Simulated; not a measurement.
# Ge₄Si₄O: geometry relaxation (part 1 of 3)

- system: Ge₄Si₄O (slab, 9 atoms in the cell)
- method: DFT PBE+D3(BJ), scalar-relativistic, plane waves, PAW, PAW set soft_1, spin-polarised

The input holds or restrains some coordinates. Forces given for the steps count only the free coordinates.

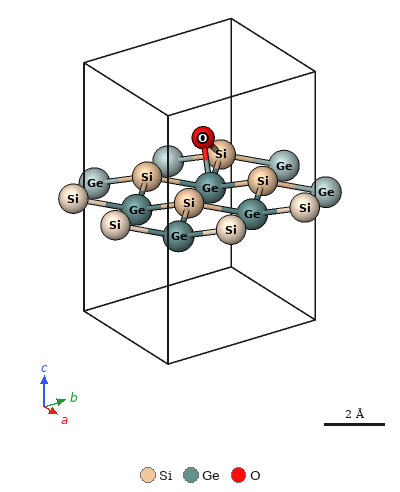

*The starting structure (ball-and-stick view of the cell of the calculation, with the vacuum cut short, seen slightly off an axis; neighbours outside the cell are drawn fainter). An atom can appear more than once, as a periodic image.*

**The input**
```yaml
crystal:
  lattice:
    - [7.8413026059, -1.0e-10, 0.0]
    - [-3.9206513029, 6.7907672555, 0.0]
    - [0.0, 0.0, 16.0880087841]
  atoms:
    - { symbol: Si, position: [0.1666666667, 0.3333333333, 0.285181892] }
    - { symbol: Si, position: [0.1666666667, 0.8333333333, 0.285181892] }
    - { symbol: Si, position: [0.6666666667, 0.3333333333, 0.285181892] }
    - { symbol: Si, position: [0.6666666667, 0.8333333333, 0.285181892] }
    - { symbol: Ge, position: [0.3333333333, 0.1666666667, 0.2486323854] }
    - { symbol: Ge, position: [0.3333333333, 0.6666666667, 0.2486323854] }
    - { symbol: Ge, position: [0.8333333333, 0.1666666667, 0.2486323854] }
    - { symbol: Ge, position: [0.8333333333, 0.6666666667, 0.2486323854] }
    - { symbol: O, position: [0.25, 0.6666666667, 0.3463452371], spin: 2.0 }
basis:
  ecutwfc: 420
kpoints:
  mp_grid: { grid: [6, 6, 1] }
hamiltonian:
  xc: pbe
  pseudopotentials: { kind: paw, paw: { folder: soft_1 } }
  dispersion: d3bj
scf:
  occupations: { method: gaussian, width: 0.1 }
output:
  forces: true
  eigenvalues: true
  populations: true
  write_density: true
  write_potential: true
  elf: true
  volumetric_format: npy
magnetization:
  spin_polarized: true
relax:
  adjacent_minimum: "off"
  f_tol: 0.025
  max_steps: 16
  constraints: [{ sites: [0, 1, 2, 3, 4, 5, 6, 7] }, { sites: [8], fix: xy }]
efield:
  axis: 3
  dipole_correction: true
  ramp_width: 0.04
```

Hardware: 2 threads of Intel Xeon (Granite Rapids), 64 GiB of memory available, shared host.

Launched with:
```bash
dft run input.yaml --threads 2 --pin off --max-ram 6144MiB --backend cpu --events-out ev --progress --plain --runs-dir out
```

**Log**
```
Engine: dft, x86_64-unknown-linux-gnu
Pseudopotentials: kind: paw
Pseudopotential: Si, paw, valence charge 4, recommended cutoff 420 eV (normal), [file]
Pseudopotential: Ge, paw, valence charge 14, recommended cutoff 420 eV (normal), [file]
Pseudopotential: O, paw, valence charge 6, recommended cutoff 420 eV (normal), [file]
Functional definition: PBE
  parameter kappa = 0.804
  parameter beta = 0.06672455060314922
  exchange = pbe_x(kappa = kappa, mu = beta*pi^2/3)
  correlation = pbe_c(beta = beta)
Crystal: 9 atoms, lattice volume = 856.662 Å³
Basis set: ecut = 420 eV, 16715 PW (Γ), exchange–correlation on 108×108×216 points (8 copies of the dense FFT grid, shifted against one another)
Bands: 49, of which v1, the nominal top of the filled ones, is band 39 counted from 1 (38 counted from 0)
Symmetry: 1 space group operations
k-points: 20 of 36 (time reversal used)
Non-local potential: Si, projectors of the file, l = 0: 2, l = 1: 2, l = 2: 1
Non-local potential: Ge, projectors of the file, l = 0: 2, l = 1: 2, l = 2: 3, l = 3: 1
Non-local potential: O, projectors of the file, l = 0: 2, l = 1: 2, l = 2: 1
PAW form: soft (Blöchl's): semilocal exchange-correlation on the pseudo side does not see the compensation charge
PAW one-centre angular grid: Si, 110 points (default); XC on 64 Gauss nodes
PAW one-centre angular grid: Ge, 590 points (default); XC on 64 Gauss nodes
PAW one-centre angular grid: O, 110 points (default); XC on 64 Gauss nodes
Initial density: superposition of atomic densities (neutral atoms: chi_scale 0, normalization atom)
Starting moments: Σ|m| = 2 μB on 1 of 9 sites
Initial wavefunctions: pseudopotential atomic-orbital guess
Functional: x = pbe(κ = 0.804, μ = 0.2195149727645171), c = pbe(β = 0.06672455060314922)
SCF iter   1: F=—  HF=-20286.462604 eV  |F-HF|=—  |Δ(HF+E_count)|=         —  Δρ=3.25e-2 (↑1.08e-2 ↓3.25e-2)  dr2=1.06e1  dr2_m=2.59e0  M=0.056 μB ∫|m|=0.520 μB  β_m=0.30  ethr=3.10e-3  p=-0.000 e·Å  D=-7.84e-7 V/Å  ΔV_dip=0.00 eV  dr2_dipole=9.01e-2  V_vac-E_F(+/−)=6.15/6.15 eV  ⟨swp⟩=14.8  Hψ=11131  notcnv=0
efield: sawtooth ramp at fractional position 0.7775 (placed from the atoms, in the widest stretch of the axis that holds none; the zero of the levels goes with the place), width 0.0400; the density the first Hamiltonian is built on has a dipole p = -0.000 e·Å; the dipole correction subtracts the counter field D = -7.84e-7 V/Å, which shifts the + side's vacuum level by +0.00 eV against the − side's; the planar-averaged density in the ramp window peaks in size at 1.3e-6 e/Å³
preconditioner: auto → Resta (q_TF=auto, 1.830 Å⁻¹)  ε∞=1.9  [insulator: Δε(μ)=0.194 eV  Ē_g=7.916 eV  σ=0.100 eV  W_gap=0.54  n_scr=92 (ndim 8)  ℏωp=7.6 eV  f_vac=0.675  D(μ)=0.95/eV (n_scr^D=2)  ε∞_Penn≈1.9  vacuum switching on, ρ_ref=4.5e-3 e/Å³]
spin=Collinear: Resta preconditioning applied to the charge; magnetization (m = ρ↑ − ρ↓) channel mixes plain (no charge-response kernel on spin).
SCF iter   2: F=—  HF=-20285.026841 eV  |F-HF|=—  |Δ(HF+E_count)|=    1.44e0  Δρ=1.55e-2 (↑1.55e-2 ↓1.26e-2)  dr2=1.61e0  dr2_m=1.17e0  M=0.064 μB ∫|m|=0.613 μB  β_m=0.30  ethr=3.10e-3  p=-0.157 e·Å  D=-3.31e-2 V/Å  ΔV_dip=0.53 eV  dr2_dipole=1.62e-2  V_vac-E_F(+/−)=5.95/5.42 eV  ⟨swp⟩=3.9  Hψ=3745  notcnv=0  defer=98  κ⁻¹=1.0e0(r=1)
SCF iter   3: F=—  HF=-20285.061038 eV  |F-HF|=—  |Δ(HF+E_count)|=   3.42e-2  Δρ=1.10e-2 (↑1.05e-2 ↓1.10e-2)  dr2=7.55e-1  dr2_m=7.23e-1  M=0.042 μB ∫|m|=0.486 μB  β_m=0.30  ethr=2.06e-3  p=-0.096 e·Å  D=-2.03e-2 V/Å  ΔV_dip=0.33 eV  dr2_dipole=7.95e-4  V_vac-E_F(+/−)=5.66/5.33 eV  ⟨swp⟩=2.3  Hψ=2520  notcnv=0  defer=93  κ⁻¹=2.6e-2(r=2)
SCF iter   4: F=—  HF=-20285.054779 eV  |F-HF|=—  |Δ(HF+E_count)|=   6.26e-3  Δρ=8.54e-3 (↑8.54e-3 ↓6.14e-3)  dr2=7.72e-2  dr2_m=4.10e-1  M=0.027 μB ∫|m|=0.427 μB  β_m=0.30  ethr=9.68e-4  p=-0.119 e·Å  D=-2.51e-2 V/Å  ΔV_dip=0.40 eV  dr2_dipole=6.12e-6  V_vac-E_F(+/−)=5.23/4.82 eV  ⟨swp⟩=3.2  Hψ=3116  notcnv=0  defer=96  κ⁻¹=2.8e-3(r=3)
SCF iter   5: F=—  HF=-20285.131686 eV  |F-HF|=—  |Δ(HF+E_count)|=   7.69e-2  Δρ=6.40e-3 (↑5.06e-3 ↓6.40e-3)  dr2=2.95e-2  dr2_m=2.56e-1  M=0.020 μB ∫|m|=0.348 μB  β_m=0.30  ethr=9.90e-5  p=-0.129 e·Å  D=-2.72e-2 V/Å  ΔV_dip=0.44 eV  dr2_dipole=2.12e-4  V_vac-E_F(+/−)=5.18/4.75 eV  ⟨swp⟩=2.3  Hψ=2927  notcnv=0  defer=90  κ⁻¹=3.3e-4(r=4)
SCF iter   6: F=—  HF=-20285.177226 eV  |F-HF|=—  |Δ(HF+E_count)|=   4.55e-2  Δρ=4.69e-3 (↑4.69e-3 ↓4.16e-3)  dr2=5.25e-3  dr2_m=1.53e-1  M=0.015 μB ∫|m|=0.300 μB  β_m=0.30  ethr=3.78e-5  p=-0.135 e·Å  D=-2.84e-2 V/Å  ΔV_dip=0.46 eV  dr2_dipole=4.31e-6  V_vac-E_F(+/−)=5.15/4.69 eV  ⟨swp⟩=1.9  Hψ=2465  notcnv=0  defer=88  κ⁻¹=2.1e-4(r=5)
SCF iter   7: F=—  HF=-20285.205540 eV  |F-HF|=—  |Δ(HF+E_count)|=   2.83e-2  Δρ=3.48e-3 (↑3.48e-3 ↓3.46e-3)  dr2=3.18e-4  dr2_m=9.43e-2  M=0.011 μB ∫|m|=0.255 μB  β_m=0.31  ethr=6.73e-6  p=-0.137 e·Å  D=-2.89e-2 V/Å  ΔV_dip=0.47 eV  dr2_dipole=4.21e-6  V_vac-E_F(+/−)=5.14/4.67 eV  ⟨swp⟩=2.1  Hψ=2675  notcnv=0  defer=88
Mixer restart at iter 7: flushing history
spin-set hold released at iteration 7 (site moments contracting): the magnetisation degrees of freedom join the quasi-Newton model from the next iteration; the mixer history was flushed
SCF iter   8: F=—  HF=-20285.223155 eV  |F-HF|=—  |Δ(HF+E_count)|=   1.76e-2  Δρ=2.72e-3 (↑2.67e-3 ↓2.72e-3)  dr2=1.95e-4  dr2_m=5.69e-2  M=0.009 μB ∫|m|=0.217 μB  β_m=0.30  ethr=4.08e-7  p=-0.136 e·Å  D=-2.87e-2 V/Å  ΔV_dip=0.46 eV  dr2_dipole=4.99e-8  V_vac-E_F(+/−)=5.13/4.67 eV  ⟨swp⟩=3.0  Hψ=4149  notcnv=0  defer=88  κ⁻¹=1.0e0(r=1)
density mixer auto → broyden: gapped, with many states about μ (density of states about μ 0.50 of a free-electron gas's, 92 screened modes)
SCF iter   9: F=—  HF=-20285.249972 eV  |F-HF|=—  |Δ(HF+E_count)|=   2.68e-2  Δρ=3.25e-4 (↑3.25e-4 ↓2.15e-4)  dr2=3.86e-4  dr2_m=5.12e-4  M=-0.001 μB ∫|m|=0.085 μB  β_m=0.30  ethr=2.51e-7  p=-0.137 e·Å  D=-2.88e-2 V/Å  ΔV_dip=0.46 eV  dr2_dipole=8.56e-6  V_vac-E_F(+/−)=5.12/4.66 eV  ⟨swp⟩=4.3  Hψ=5338  notcnv=0  defer=89  κ⁻¹=4.3e-3(r=2)
SCF iter  10: F=—  HF=-20285.250293 eV  |F-HF|=—  |Δ(HF+E_count)|=   3.21e-4  Δρ=2.14e-4 (↑2.14e-4 ↓2.00e-4)  dr2=1.01e-5  dr2_m=3.35e-4  M=-0.001 μB ∫|m|=0.075 μB  β_m=0.35  ethr=2.51e-7  p=-0.135 e·Å  D=-2.86e-2 V/Å  ΔV_dip=0.46 eV  dr2_dipole=6.04e-8  V_vac-E_F(+/−)=5.12/4.66 eV  ⟨swp⟩=2.2  Hψ=2632  notcnv=0  defer=91  κ⁻¹=3.1e-4(r=3)
SCF iter  11: F=—  HF=-20285.251146 eV  |F-HF|=—  |Δ(HF+E_count)|=   8.53e-4  Δρ=7.13e-5 (↑5.17e-5 ↓7.13e-5)  dr2=4.70e-5  dr2_m=1.99e-5  M=-0.000 μB ∫|m|=0.043 μB  β_m=0.30  ethr=1.29e-8  p=-0.136 e·Å  D=-2.87e-2 V/Å  ΔV_dip=0.46 eV  dr2_dipole=3.28e-7  V_vac-E_F(+/−)=5.12/4.66 eV  ⟨swp⟩=28.0  Hψ=25248  notcnv=0  κ⁻¹=3.5e-5(r=4)
SCF iter  12: F=—  HF=-20285.251182 eV  |F-HF|=—  |Δ(HF+E_count)|=   3.59e-5  Δρ=3.38e-5 (↑3.38e-5 ↓3.12e-5)  dr2=2.02e-6  dr2_m=8.06e-6  M=-0.000 μB ∫|m|=0.034 μB  β_m=0.30  ethr=1.29e-8  p=-0.136 e·Å  D=-2.87e-2 V/Å  ΔV_dip=0.46 eV  dr2_dipole=7.31e-8  V_vac-E_F(+/−)=5.12/4.66 eV  ⟨swp⟩=13.2  Hψ=17418  notcnv=0  κ⁻¹=3.1e-5(r=5)
SCF iter  13: F=—  HF=-20285.251200 eV  |F-HF|=—  |Δ(HF+E_count)|=   1.87e-5  Δρ=2.61e-5 (↑2.61e-5 ↓2.49e-5)  dr2=5.93e-7  dr2_m=5.00e-6  M=-0.000 μB ∫|m|=0.028 μB  β_m=0.30  ethr=2.59e-9  p=-0.136 e·Å  D=-2.87e-2 V/Å  ΔV_dip=0.46 eV  dr2_dipole=7.67e-9  V_vac-E_F(+/−)=5.12/4.66 eV  ⟨swp⟩=13.8  Hψ=16628  notcnv=0  κ⁻¹=5.8e-6(r=6)
SCF iter  14: F=—  HF=-20285.251225 eV  |F-HF|=—  |Δ(HF+E_count)|=   2.43e-5  Δρ=1.60e-5 (↑1.49e-5 ↓1.60e-5)  dr2=6.62e-7  dr2_m=1.77e-6  M=-0.000 μB ∫|m|=0.018 μB  β_m=0.35  ethr=7.61e-10  p=-0.136 e·Å  D=-2.87e-2 V/Å  ΔV_dip=0.46 eV  dr2_dipole=1.62e-8  V_vac-E_F(+/−)=5.12/4.66 eV  ⟨swp⟩=15.5  Hψ=17368  notcnv=0  κ⁻¹=1.1e-6(r=7)
SCF iter  15: F=—  HF=-20285.251236 eV  |F-HF|=—  |Δ(HF+E_count)|=   1.11e-5  Δρ=9.38e-6 (↑8.50e-6 ↓9.38e-6)  dr2=1.83e-7  dr2_m=5.85e-7  M=-0.000 μB ∫|m|=0.010 μB  β_m=0.34  ethr=7.61e-10  p=-0.136 e·Å  D=-2.87e-2 V/Å  ΔV_dip=0.46 eV  dr2_dipole=1.50e-9  V_vac-E_F(+/−)=5.12/4.66 eV  ⟨swp⟩=15.1  Hψ=16930  notcnv=0  κ⁻¹=4.2e-7(r=8)
SCF iter  16: F=—  HF=-20285.251240 eV  |F-HF|=—  |Δ(HF+E_count)|=   4.10e-6  Δρ=4.74e-6 (↑4.74e-6 ↓4.64e-6)  dr2=2.61e-8  dr2_m=1.69e-7  M=-0.000 μB ∫|m|=0.004 μB  β_m=0.30  ethr=2.35e-10  p=-0.136 e·Å  D=-2.87e-2 V/Å  ΔV_dip=0.46 eV  dr2_dipole=1.39e-10  V_vac-E_F(+/−)=5.12/4.66 eV  ⟨swp⟩=13.8  Hψ=16544  notcnv=0  κ⁻¹=1.5e-7(r=8)
SCF iter  17: F=—  HF=-20285.251241 eV  |F-HF|=—  |Δ(HF+E_count)|=   1.15e-6  Δρ=1.47e-6 (↑1.47e-6 ↓1.28e-6)  dr2=4.68e-9  dr2_m=1.39e-8  M=-0.000 μB ∫|m|=0.001 μB  β_m=0.30  ethr=3.35e-11  p=-0.136 e·Å  D=-2.87e-2 V/Å  ΔV_dip=0.46 eV  dr2_dipole=8.45e-12  V_vac-E_F(+/−)=5.12/4.66 eV  ⟨swp⟩=13.2  Hψ=15448  notcnv=0  κ⁻¹=1.7e-6(r=8)
SCF iter  18: F=-20285.251241 eV  HF=-20285.251241 eV  |F-HF|=6.87e-9  |Δ(HF+E_count)|=   5.63e-8  Δρ=6.21e-7 (↑6.21e-7 ↓6.04e-7)  dr2=5.45e-10  dr2_m=2.82e-9  M=-0.000 μB ∫|m|=0.000 μB  ethr=6.01e-12  p=-0.136 e·Å  D=-2.87e-2 V/Å  ΔV_dip=0.46 eV  dr2_dipole=2.41e-13  V_vac-E_F(+/−)=5.12/4.66 eV  ⟨swp⟩=9.4  Hψ=11979  notcnv=0
WARN: the starting moments were not kept: the SCF closed with an absolute magnetisation of 2.2e-4 μB, where they sum to 2 μB in size (1 site). That is at most 0.1 of that sum. Measured as dr2_m measures the in/out step, that magnetisation stands 1.7e-9 eV from none, at or under the dr2_threshold of 1.6e-5 eV: it is no larger than a step whose dr2_m would equal this threshold. The system may hold no moment; this SCF shows only that its start led to no more than that. To try another start: raise the starting moments (crystal.atoms[].spin, magnetization.per_species, magnetization.initial_magnetization, or on a non-collinear deck that types none of these the spinor_matrix: blocks that start its atoms; where the total moment is fixed, keep their sum and leave initial_magnetization as it is; typed ones take the place of any that the run laid by itself, positive ones on a crystal's lanthanoids without a Hubbard term where scf.initial_density.shell_occupations: [] is typed) or, if the notice of its spin-set hold's release reads "site moments contracting" or "site moments show no strong build", lengthen the hold (scf.mixing.spin_hold: { on: { confirm: 4 } }). Each may lead to a state that holds a moment. A second SCF, from the converged charge density, with the starting moments and any scf.initial_density.shell_occupations laid on it anew, would have followed, and was not run: the deck does not ask for one (magnetization.retry_lost_moments is false, the default). To let it run, set magnetization.retry_lost_moments: true and run the deck again, where that key's refused combinations let it; where memory then withholds it, that run's warning says so.
SCF 1 converged in 18 iterations: F = -20285.251241 eV  dr2 = 5.45e-10
  greatest PAW one-centre occupation: 0.999 electrons in one spin orbital (limit 2), on the Ge atom at site 5 (counted from 0), in its partial waves of l = 2
relax step   1: F+E_penalty+E_count = -20285.25124098 eV  Δ(F+E_penalty+E_count) = +0.000e0 eV  max|allowed force component| = 3.706e0 eV/Å  Δτ_max = 0.0000 Å  (18 SCF iters, dr2 threshold 1.56e-5 eV, accepted)
Initial density: handed on by an earlier stage of this run
Starting moments: Σ|m| = 2 μB on 1 of 9 sites; this step starts from the density that it was given
Initial wavefunctions: those handed on with the density
iter 1 solved again at ethr=4.08e-5 eV; its pass at ethr=3.10e-3 eV (dr2=3.18e-2 eV) is discarded
```

Run time: the PBE+D3(BJ) relaxation behind this (9 atoms in its input) took 5 min of wall time on 2 threads of Intel Xeon 6975P-C (Granite Rapids). The machine was shared with other jobs. The program was a development build.
